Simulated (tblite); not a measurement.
Frequency calculation of SiCl$_{3}$

- system: SiCl$_{3}$, multiplicity 2
- method: GFN2-xTB harmonic vibrations, gas phase (tblite 0.8.0)

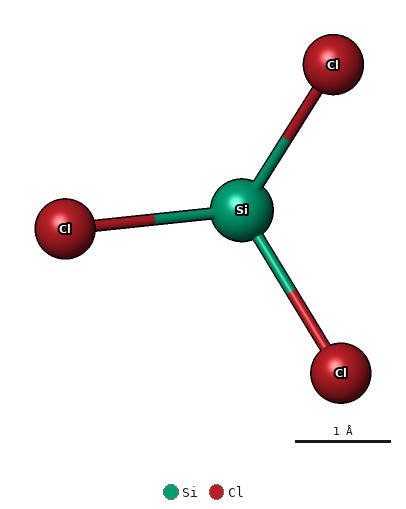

The structure as given in the input (ball-and-stick view, seen at a tilt).

## Input file
```
{"job": {"kind": "ir", "xc": "GFN2-xTB", "basis": "xTB"}, "charge": 0, "multiplicity": 2}
Si     1.411563     0.181097    -0.284165
Cl     1.477140     2.203389    -0.195616
Cl     2.149967    -0.603737     1.430784
Cl     2.506377    -0.465928    -1.860687
```

The first line tells a small driver script what to run in tblite; the rest is the geometry in Å.

Machine: 1 CPU thread, shared host.

Launch command:
```bash
OMP_NUM_THREADS=1 python <driver script> task.json out
```

## The program's output
```
mode    cm-1     km/mol
  1     129.7      4.90
  2     130.1      4.90
  3     202.3      7.32
  4     416.5      4.61
  5     498.9     65.64
  6     499.4     66.04
ZPE 11.227  H(298)-E 28.121  G(298)-E -69.048 kJ/mol  S 325.91 J/(mol K)
```

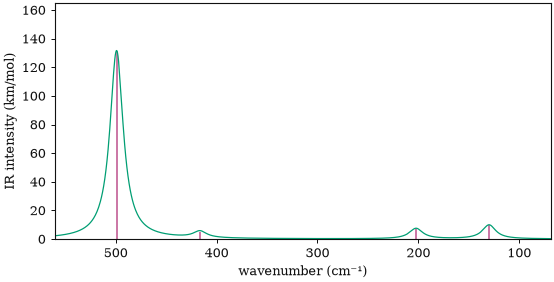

Harmonic infrared spectrum, unscaled: sticks (degenerate modes added up, dark ones marked on the axis) with a Lorentzian envelope of 16 cm⁻¹ full width, scaled to the tallest stick. 6 modes from 130 to 499 cm⁻¹, none imaginary. The strongest line is at 499 cm⁻¹ (132 km/mol). All modes, in cm⁻¹ (km/mol): 130 (4.9), 130 (4.9), 202 (7.3), 416 (4.6), 499 (66), 499 (66).

## Results in brief

```csv
quantity,value
outcome,converged
total energy,−420.3721 eV
zero-point energy,2.6830 kcal/mol
peak memory,0.3 GiB
```

The GFN2-xTB harmonic vibrations run behind this (4 atoms in its input) needed 0.11 s of wall time on one thread of Arm Neoverse V2. The machine was shared with other jobs, which can slow a run.
